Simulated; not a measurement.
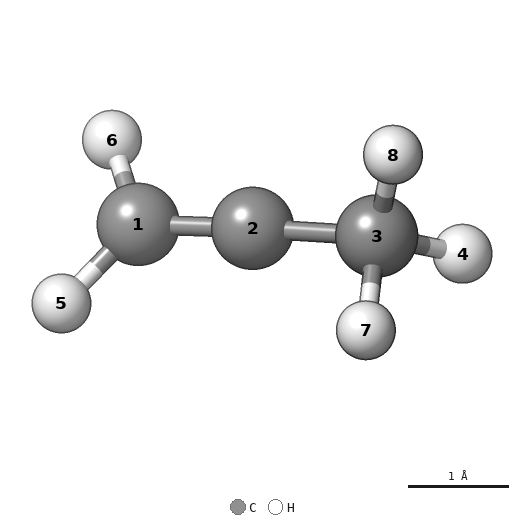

Charge +1, singlet. The computed structure is the end point of a PBE-D4/def2-SVP optimisation. No frequency run is at hand to confirm it as a minimum.

Which atoms are bonded, and how long are the bonds?

| bond | length (Å) |
| --- | --- |
| C1–C2 | 1.282 |
| C1–H5 | 1.113 |
| C1–H6 | 1.114 |
| C2–C3 | 1.404 |
| C3–H4 | 1.112 |
| C3–H7 | 1.132 |
| C3–H8 | 1.113 |

The run behind this (8 atoms in its input) needed 14 s (wall time) on 2 threads of Intel Xeon Platinum 8488C. The host was shared, and the program was a development build.
